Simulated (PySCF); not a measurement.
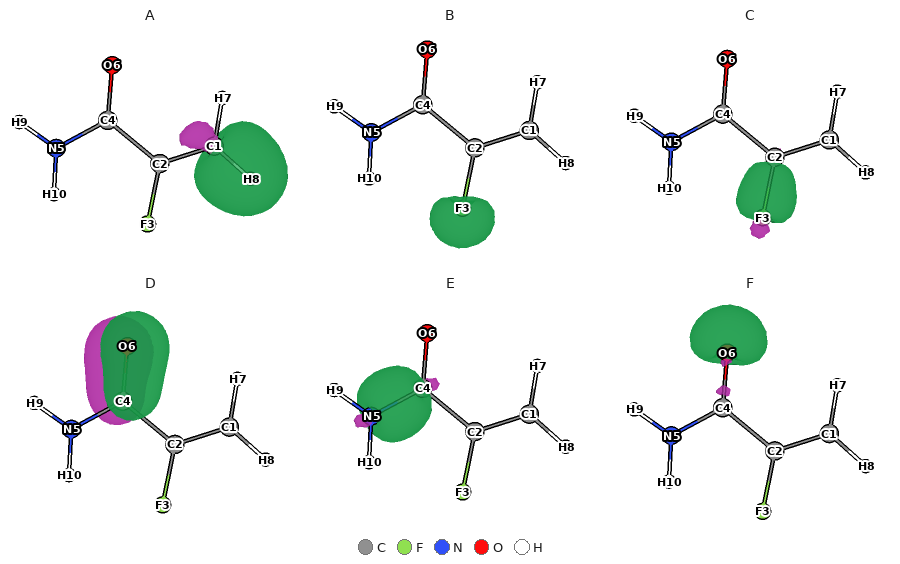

Figure. C3H4FNO, SMILES `C=C(F)C(N)=O`. Intrinsic bond orbitals (IBO), occupied; each surface holds about 80 % of the orbital's density. Energies are diagonal elements of the Fock matrix.

PySCF calculation, B3LYP/def2-SVP, gas phase; geometry: GFN2-xTB. No frequency check shows the geometry to be a minimum.

Q: Identify each orbital.

A: By panel:
- A: σ bond C1–H8 (C1 58 %, H8 41 %; −14.0 eV)
- B: lone pair on F3 (sp0.4-type) (F3 100 %; −23.6 eV)
- C: σ bond F3–C2 (F3 70 %, C2 30 %; −24.6 eV)
- D: π bond O6–C4 (O6 70 %, C4 28 %; −9.8 eV)
- E: σ bond N5–C4 (N5 58 %, C4 42 %; −20.3 eV)
- F: lone pair on O6 (sp0.7-type) (O6 100 %; −14.5 eV)

Time and hardware: the PySCF run behind this (10 atoms in its input) took 9.3 s on one thread of Intel Xeon Platinum 8488C (Sapphire Rapids). The host was shared with other jobs, which can slow a run.
